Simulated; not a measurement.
# Geometry relaxation, with input and output: TiH$_{2}$Cl$_{2}$F$_{2}$

TiH$_{2}$Cl$_{2}$F$_{2}$, computed with RKS B3LYP-D4/def2-SVP.

The input holds or restrains some coordinates. It belongs to a series of runs on one base structure; here: pulled along the bonds that form and break, towards end A. Figures and captions count atoms from 1; the log counts them from 0 in places.

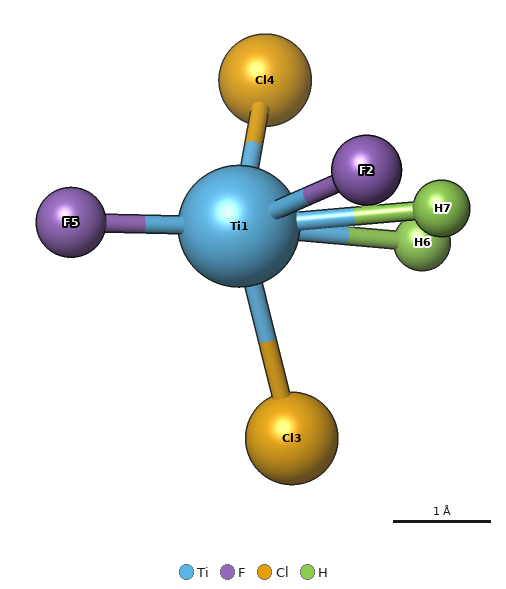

Figure 1. The input geometry (ball-and-stick view, seen at a tilt; atoms are numbered from 1 in the order of the input). Sticks mark near contacts. Bond lengths as drawn: Cl–Ti 2.37 Å, F–Ti 1.83 to 2.18 Å and H–Ti 2.00 to 2.14 Å.

### The input
```yaml
crystal:
  periodic: [false, false, false]
  atoms:
    - { symbol: Ti, position_ang: [0.0, 0.0, 0.0] }
    - { symbol: F, position_ang: [0.0, 0.0, 2.18] }
    - { symbol: Cl, position_ang: [2.2349, 0.0, -0.7892] }
    - { symbol: Cl, position_ang: [-1.1163, 1.9339, -0.7892] }
    - { symbol: F, position_ang: [-0.8619, -1.4933, -0.6094] }
    - { symbol: H, position_ang: [1.0489, 1.5818, 0.6306] }
    - { symbol: H, position_ang: [0.7734, 1.1664, 1.6182] }
basis:
  gaussian: { orbitals: def2-SVP }
hamiltonian:
  xc: b3lyp
  dispersion: d4
relax:
  f_tol: 0.15
  max_steps: 25
  restrain:
    - { distance: [0, 5], at: 2.9, k: 30.0 }
    - { distance: [6, 1], at: 2.12, k: 30.0 }
    - { distance: [0, 1], at: 1.83, k: 30.0 }
    - { distance: [6, 5], at: 0.66, k: 30.0 }
output:
  orbitals: {}
```

Hardware: 2 threads of Arm Neoverse V1, 24 GiB of memory available, shared host.

Command:
```bash
dft run input.yaml --threads 2 --pin off --max-ram 3072MiB --backend cpu --events-out ev --progress --plain --runs-dir out
```

### What the program printed
```
The last accepted step is kept in [file] (removed where the run ends without a failure and the disk answers)
Engine: dft, aarch64-unknown-linux-gnu
Functional definition: B3LYP
  parameter a0 = 0.2
  parameter ax = 0.72
  parameter ac = 0.81
  exchange = (1 - a0 - ax)*slater_x + ax*b88_x + a0*exact_x
  correlation = (1 - ac)*vwn_rpa_c + ac*lyp_c
1131 factors; integrals over basis functions are off by at most 4.5e-4 eV
mean field evaluation 1: about -53606.4966 eV, gradient 6.4e1 eV
mean field evaluation 2: about -52955.7831 eV, gradient 4.8e2 eV
mean field evaluation 4: about -53605.9410 eV, gradient 8.1e1 eV
mean field evaluation 8: about -53616.4742 eV, gradient 7.8e-2 eV
mean field -53616.51239078 eV, -1970.3704877836 hartree, gradient 1.1e-5 eV, S^2 0.000000; 0 other end points of the search recorded, 0 dependent functions left out
the calculation of the forces begins
reference -53616.51274710 eV, -1970.3705008784 hartree; 38, 38 occupied and 67, 67 virtual orbitals, 1131 factors
relax step   1: F+E_penalty+E_count = -53616.82749797 eV  Δ(F+E_penalty+E_count) = +0.000e0 eV  max|allowed force component| = 3.121e0 eV/Å  E_restraint = 22.59212548 eV  max|allowed force component, restraints' pulls added| = 2.359e1 eV/Å  Δτ_max = 0.0000 Å  (58 SCF iters, accepted)
  distance Ti 0 - H 5 = 2.0000 Å
  distance H 6 - F 1 = 1.5081 Å
  distance Ti 0 - F 1 = 2.1800 Å
  distance H 6 - H 5 = 1.1063 Å
these checks for a lower state are left out or cut short: starts, cluster_reference, orbital_swaps, neighbouring_geometries, increment
1131 factors; integrals over basis functions are off by at most 6.5e-4 eV
mean field evaluation 16: about -53617.4645 eV, gradient 7.0e-2 eV
mean field -53617.50225364 eV, -1970.4068645728 hartree, gradient 1.7e-5 eV, S^2 0.000000; 0 other end points of the search recorded, 0 dependent functions left out
the calculation of the forces begins
reference -53617.50260833 eV, -1970.4068776074 hartree; 38, 38 occupied and 67, 67 virtual orbitals, 1131 factors
relax step   2: F+E_penalty+E_count = -53617.81883410 eV  Δ(F+E_penalty+E_count) = -9.913e-1 eV  max|allowed force component| = 3.766e0 eV/Å  E_restraint = 9.86155045 eV  max|allowed force component, restraints' pulls added| = 1.387e1 eV/Å  Δτ_max = 0.1949 Å  (42 SCF iters, accepted)
  distance Ti 0 - H 5 = 2.2795 Å
  distance H 6 - F 1 = 1.7285 Å
  distance Ti 0 - F 1 = 2.0872 Å
  distance H 6 - H 5 = 0.8901 Å
these checks for a lower state are left out or cut short: starts, cluster_reference, orbital_swaps, neighbouring_geometries, increment
1131 factors; integrals over basis functions are off by at most 8.5e-4 eV
mean field -53618.25148284 eV, -1970.4343982381 hartree, gradient 1.2e-5 eV, S^2 0.000000; 0 other end points of the search recorded, 0 dependent functions left out
the calculation of the forces begins
reference -53618.25183613 eV, -1970.4344112213 hartree; 38, 38 occupied and 67, 67 virtual orbitals, 1131 factors
relax step   3: F+E_penalty+E_count = -53618.54734735 eV  Δ(F+E_penalty+E_count) = -7.285e-1 eV  max|allowed force component| = 4.758e0 eV/Å  E_restraint = 2.23244100 eV  max|allowed force component, restraints' pulls added| = 7.556e0 eV/Å  Δτ_max = 0.1944 Å  (42 SCF iters, accepted)
  distance Ti 0 - H 5 = 2.5533 Å
  distance H 6 - F 1 = 2.0065 Å
  distance Ti 0 - F 1 = 1.9291 Å
  distance H 6 - H 5 = 0.7370 Å
these checks for a lower state are left out or cut short: starts, cluster_reference, orbital_swaps, neighbouring_geometries, increment
1131 factors; integrals over basis functions are off by at most 9.9e-4 eV
mean field evaluation 32: about -53619.1301 eV, gradient 2.3e-1 eV
mean field -53619.13044609 eV, -1970.4666995417 hartree, gradient 1.9e-5 eV, S^2 0.000000; 0 other end points of the search recorded, 0 dependent functions left out
the calculation of the forces begins
reference -53619.13079828 eV, -1970.4667124844 hartree; 38, 38 occupied and 67, 67 virtual orbitals, 1131 factors
relax step   4: F+E_penalty+E_count = -53619.43447741 eV  Δ(F+E_penalty+E_count) = -8.871e-1 eV  max|allowed force component| = 3.416e0 eV/Å  E_restraint = 0.33481511 eV  max|allowed force component, restraints' pulls added| = 3.020e0 eV/Å  Δτ_max = 0.1948 Å  (35 SCF iters, accepted)
  distance Ti 0 - H 5 = 2.7643 Å
  distance H 6 - F 1 = 2.1206 Å
  distance Ti 0 - F 1 = 1.8162 Å
  distance H 6 - H 5 = 0.7210 Å
these checks for a lower state are left out or cut short: starts, cluster_reference, orbital_swaps, neighbouring_geometries, increment
1131 factors; integrals over basis functions are off by at most 1.1e-3 eV
mean field -53619.75548076 eV, -1970.4896691424 hartree, gradient 1.7e-5 eV, S^2 0.000000; 0 other end points of the search recorded, 0 dependent functions left out
the calculation of the forces begins
reference -53619.75583345 eV, -1970.4896821035 hartree; 38, 38 occupied and 67, 67 virtual orbitals, 1131 factors
relax step   5: F+E_penalty+E_count = -53620.06483882 eV  Δ(F+E_penalty+E_count) = -6.304e-1 eV  max|allowed force component| = 1.056e0 eV/Å  E_restraint = 0.14728414 eV  max|allowed force component, restraints' pulls added| = 1.402e0 eV/Å  Δτ_max = 0.1937 Å  (34 SCF iters, accepted)
  distance Ti 0 - H 5 = 2.9175 Å
  distance H 6 - F 1 = 2.1619 Å
  distance Ti 0 - F 1 = 1.7683 Å
  distance H 6 - H 5 = 0.7228 Å
these checks for a lower state are left out or cut short: starts, cluster_reference, orbital_swaps, neighbouring_geometries, increment
1131 factors; integrals over basis functions are off by at most 1.0e-3 eV
mean field -53619.72975345 eV, -1970.4887236810 hartree, gradient 1.7e-5 eV, S^2 0.000000; 0 other end points of the search recorded, 0 dependent functions left out
the calculation of the forces begins
reference -53619.73010734 eV, -1970.4887366864 hartree; 38, 38 occupied and 67, 67 virtual orbitals, 1131 factors
relax step   6: F+E_penalty+E_count = -53620.03737682 eV  Δ(F+E_penalty+E_count) = +2.746e-2 eV  max|allowed force component| = 1.602e0 eV/Å  E_restraint = 0.07830022 eV  max|allowed force component, restraints' pulls added| = 9.836e-1 eV/Å  Δτ_max = 0.1262 Å  (34 SCF iters, accepted)
  distance Ti 0 - H 5 = 2.8988 Å
  distance H 6 - F 1 = 2.1425 Å
  distance Ti 0 - F 1 = 1.7762 Å
  distance H 6 - H 5 = 0.7027 Å
these checks for a lower state are left out or cut short: starts, cluster_reference, orbital_swaps, neighbouring_geometries, increment
1131 factors; integrals over basis functions are off by at most 1.0e-3 eV
mean field -53619.77386337 eV, -1970.4903446907 hartree, gradient 1.1e-5 eV, S^2 0.000000; 0 other end points of the search recorded, 0 dependent functions left out
the calculation of the forces begins
reference -53619.77421815 eV, -1970.4903577286 hartree; 38, 38 occupied and 67, 67 virtual orbitals, 1131 factors
relax step   7: F+E_penalty+E_count = -53620.07857163 eV  Δ(F+E_penalty+E_count) = -4.119e-2 eV  max|allowed force component| = 1.308e0 eV/Å  E_restraint = 0.07947638 eV  max|allowed force component, restraints' pulls added| = 8.280e-2 eV/Å  Δτ_max = 0.1654 Å  (35 SCF iters, accepted)
  distance Ti 0 - H 5 = 2.9029 Å
  distance H 6 - F 1 = 2.1279 Å
  distance Ti 0 - F 1 = 1.7865 Å
  distance H 6 - H 5 = 0.7177 Å
1131 factors; integrals over basis functions are off by at most 1.0e-3 eV
mean field evaluation 64: about -53619.6414 eV, gradient 7.2e0 eV
```

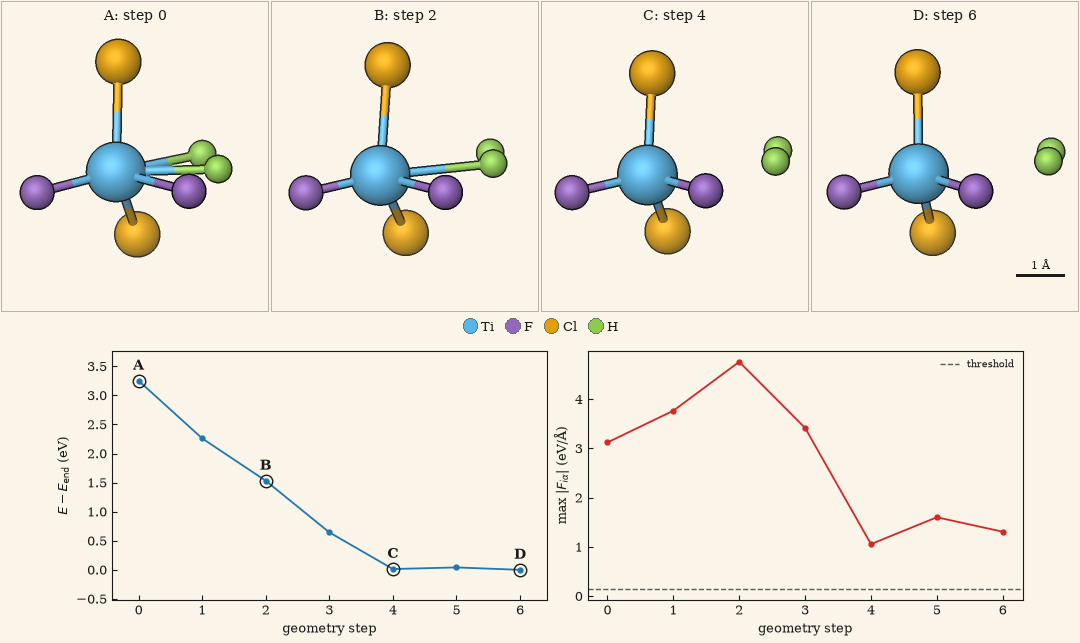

Figure 2. Frames of the restrained relaxation (ball-and-stick view, seen at a tilt) above the curves, on which the letters mark them (the first geometry is step 0 here and step 1 in the log).

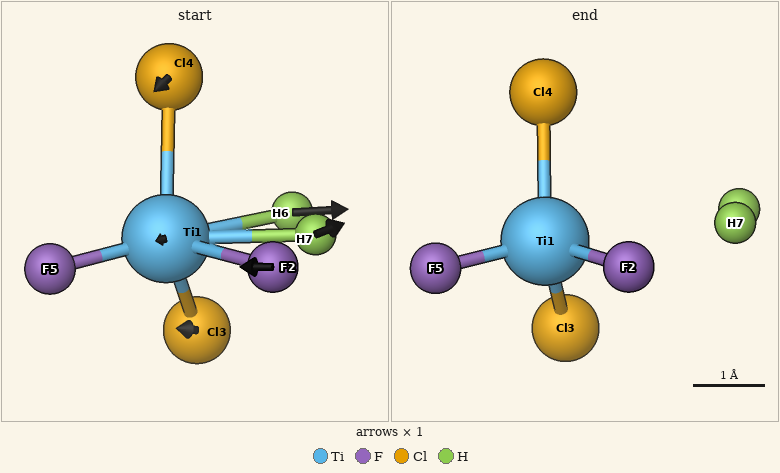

Figure 3. Before (left) and after (right) the restrained relaxation, at one scale (ball-and-stick view, seen at a tilt). The black arrows give the displacements, at true length. The energy falls by 3.251 eV in 6 geometry steps. Largest force component: 3.1 eV/Å at the start, 1.3 eV/Å at the end. The atom that moves furthest after the best rigid fit is H6 (0.82 Å). By element the largest moves are H 0.82 Å, F 0.52 Å, Cl 0.37 Å, Ti 0.17 Å. Distances before and after: Ti1–H6 2.000 → 2.903 Å, Ti1–H7 2.139 → 2.720 Å, Ti1–F2 2.180 → 1.786 Å, H6–H7 1.106 → 0.718 Å. New bonds form: H6–H7 (1.11 → 0.72 Å). Bonds break: Ti1–H6 (2.00 → 2.90 Å). Among the angles that change: F2–Ti1–Cl3 109.4° → 112.1°, F2–Ti1–F5 109.5° → 106.9°, Cl3–Ti1–F5 109.5° → 107.2°. (Atoms are counted from 1 in the order of the input.)

```
mean field -53619.77386337 eV, -1970.4903446907 hartree, gradient 1.1e-5 eV, S^2 0.000000; 1 other end points of the search recorded, 0 dependent functions left out
the calculation of the forces begins
reference -53619.77421815 eV, -1970.4903577286 hartree; 38, 38 occupied and 67, 67 virtual orbitals, 1131 factors
Total energy: -53620.07892641 eV, -1970.5015555506 hartree
Atom 0 at    -0.075795    -0.135753    -0.060159 Å, force    -0.099398    -0.178280     1.267528 eV/Å
Atom 1 at    -0.083870    -0.175890     1.725845 Å, force    -0.118625    -0.166949    -1.308194 eV/Å
Atom 2 at     1.940543    -0.248939    -0.870993 Å, force     0.008519     0.002180    -0.013898 eV/Å
Atom 3 at    -1.152157     1.588853    -0.834582 Å, force     0.008477     0.015787    -0.004809 eV/Å
Atom 4 at    -0.919971    -1.540387    -0.598142 Å, force     0.034968     0.049296     0.019212 eV/Å
Atom 5 at     1.345483     2.061050     1.197192 Å, force     0.800162     1.085439    -1.117402 eV/Å
Atom 6 at     1.024767     1.639867     1.681840 Å, force    -0.634104    -0.807474     1.157561 eV/Å
Dipole moment:     0.045362     0.075310    -0.044491 e Å
```

### Trajectory as extended XYZ (Å, eV, eV/Å), 7 frames, from step=1 to step=7
```
7
Properties=species:S:1:pos:R:3:forces:R:3 step=1 energy=-53616.82750
Ti    0.0000    0.0000    0.0000    0.3493   0.6025   1.0427
F     0.0000    0.0000    2.1800   -0.1071  -0.2071  -2.9937
Cl    2.2349    0.0000   -0.7892   -2.0524  -0.5041   0.2743
Cl   -1.1163    1.9339   -0.7892    0.7939  -2.0665   0.4915
F    -0.8619   -1.4933   -0.6094    1.2450   2.1463   0.9595
H     1.0489    1.5818    0.6306   -0.6489  -0.7712   3.1213
H     0.7734    1.1664    1.6182    0.4203   0.8000  -2.8957
7
Properties=species:S:1:pos:R:3:forces:R:3 step=2 energy=-53617.81883
Ti   -0.0692   -0.1015    0.0305    1.4533   2.2950   2.1774
F    -0.0503   -0.0763    2.1175   -0.5431  -0.8467  -3.7659
Cl    2.2095   -0.0059   -0.7846   -2.3023  -0.6038   0.4480
Cl   -1.1075    1.9098   -0.7829    0.7419  -2.2713   0.6103
F    -0.8671   -1.5023   -0.6118    0.3854   0.7168   0.3662
H     1.1226    1.6948    0.7712   -0.5706  -0.7163   1.8645
H     0.8411    1.2702    1.5010    0.8353   1.4262  -1.7005
7
Properties=species:S:1:pos:R:3:forces:R:3 step=3 energy=-53618.54735
Ti   -0.1371   -0.2010    0.0724    2.9236   4.7583   2.6572
F    -0.1202   -0.1821    2.0014   -0.4170  -0.6408  -3.5930
Cl    2.1610   -0.0198   -0.7729   -2.3647  -0.6751   0.6235
Cl   -1.0945    1.8623   -0.7689    0.6323  -2.3127   0.7267
F    -0.8754   -1.5150   -0.6175   -0.9654  -1.6451  -0.7257
H     1.2027    1.8173    0.8790    0.3077   0.5572  -0.5072
H     0.9425    1.4271    1.4475   -0.1165  -0.0419   0.8185
7
Properties=species:S:1:pos:R:3:forces:R:3 step=4 energy=-53619.43448
Ti   -0.1464   -0.2143    0.0585    2.2194   3.4162   1.1222
F    -0.1501   -0.2274    1.8746   -0.2578  -0.3958  -2.1151
Cl    2.0640   -0.0554   -0.7487   -1.8662  -0.5757   0.5166
Cl   -1.0772    1.7675   -0.7412    0.4107  -1.7555   0.5571
F    -0.8975   -1.5493   -0.6291   -0.6718  -1.1124  -0.4443
H     1.2940    1.9593    0.9761    0.5943   0.9629  -0.8558
H     0.9921    1.5083    1.4507   -0.4287  -0.5397   1.2193
7
Properties=species:S:1:pos:R:3:forces:R:3 step=5 energy=-53620.06484
Ti   -0.1143   -0.1960   -0.0265    0.6104   0.9968   0.7717
F    -0.1190   -0.1954    1.7418   -0.1664  -0.3158  -0.9061
Cl    1.9515   -0.1668   -0.7858   -0.3453  -0.2073   0.0548
Cl   -1.0944    1.6298   -0.7549   -0.0099  -0.3536   0.0432
F    -0.9279   -1.5682   -0.6425   -0.2531  -0.4214  -0.1243
H     1.3391    2.0641    1.1098    0.6134   0.9401  -0.8958
H     1.0440    1.6214    1.5991   -0.4491  -0.6387   1.0565
7
Properties=species:S:1:pos:R:3:forces:R:3 step=6 energy=-53620.03738
Ti   -0.0745   -0.1257   -0.0269   -0.0087  -0.2338   0.9125
F    -0.0954   -0.2262    1.7464   -0.1014  -0.0356  -1.0515
Cl    1.9520   -0.2149   -0.8294   -0.0428  -0.0366  -0.0115
Cl   -1.1470    1.6045   -0.7985   -0.0208   0.0097   0.0208
F    -0.9107   -1.5213   -0.5968    0.0264   0.0228  -0.0014
H     1.4148    2.0341    1.2062    1.6016   1.3899  -1.1763
H     0.9398    1.6383    1.5400   -1.4543  -1.1164   1.3074
7
Properties=species:S:1:pos:R:3:forces:R:3 step=7 energy=-53620.07857
Ti   -0.0758   -0.1358   -0.0602   -0.0994  -0.1783   1.2675
F    -0.0839   -0.1759    1.7258   -0.1186  -0.1669  -1.3082
Cl    1.9405   -0.2489   -0.8710    0.0085   0.0022  -0.0139
Cl   -1.1522    1.5889   -0.8346    0.0085   0.0158  -0.0048
F    -0.9200   -1.5404   -0.5981    0.0350   0.0493   0.0192
H     1.3455    2.0610    1.1972    0.8002   1.0854  -1.1174
H     1.0248    1.6399    1.6818   -0.6341  -0.8075   1.1576
```

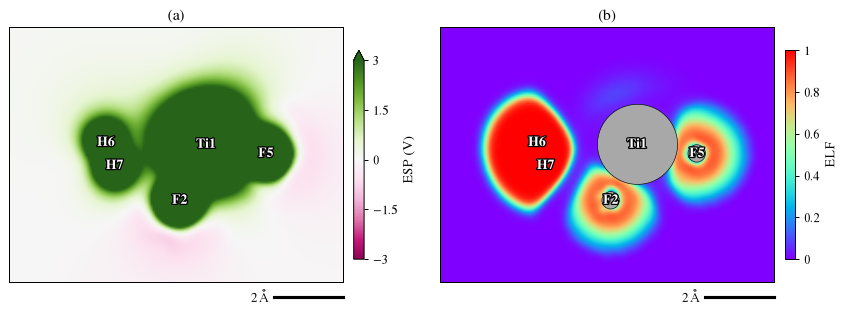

Figure 4. (a) electrostatic potential; (b) ELF on the plane of atoms F2, Ti1 and F5. Grey discs, where drawn, cover atomic cores. Ti–F (1.72 Å): the ELF peaks at about 0.80 in the valence shell of F, 0.5 Å from its nucleus, and drops to about 0.20 between the two atoms. Ti–F (1.79 Å): the ELF peaks at about 0.85 in the valence shell of F, 0.5 Å from its nucleus, and drops to about 0.20 between the two atoms.

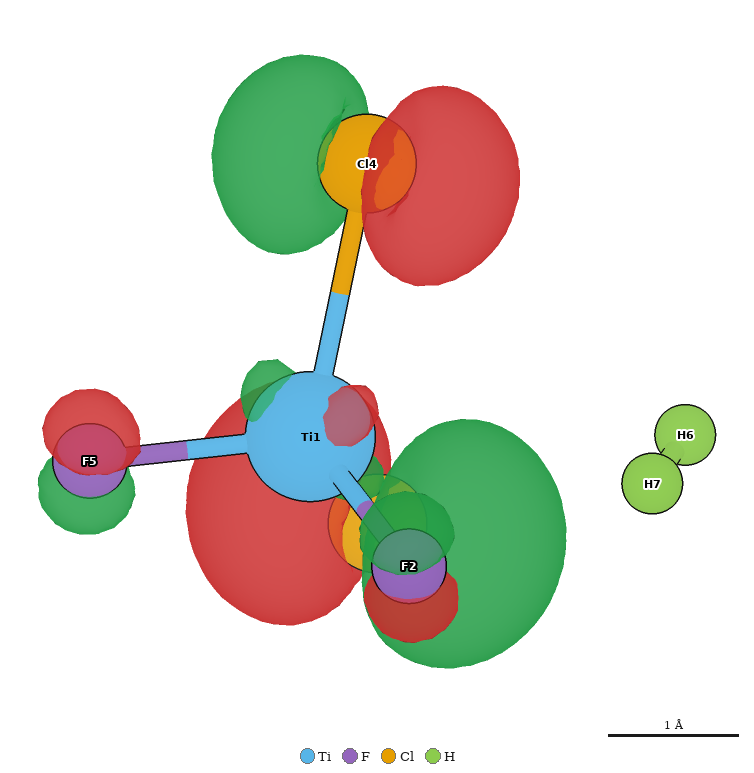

Figure 5. One frontier orbital at ±0.15 Å⁻³ᐟ² (green and red are the two phases), seen at an oblique angle. The HOMO−1, at −9.71 eV.

### Results in brief

| quantity | value |
| --- | --- |
| outcome | converged under the restraints of the input |
| total energy | −53620.0789 eV |
| mean-field energy | −53619.7742 eV |
| largest force (length of the vector) at the end, held atoms and coordinates included | 1.751 eV/Å |
| wall time | 32 s (CPU time 62 s) |
| peak memory | 0.27 GiB |
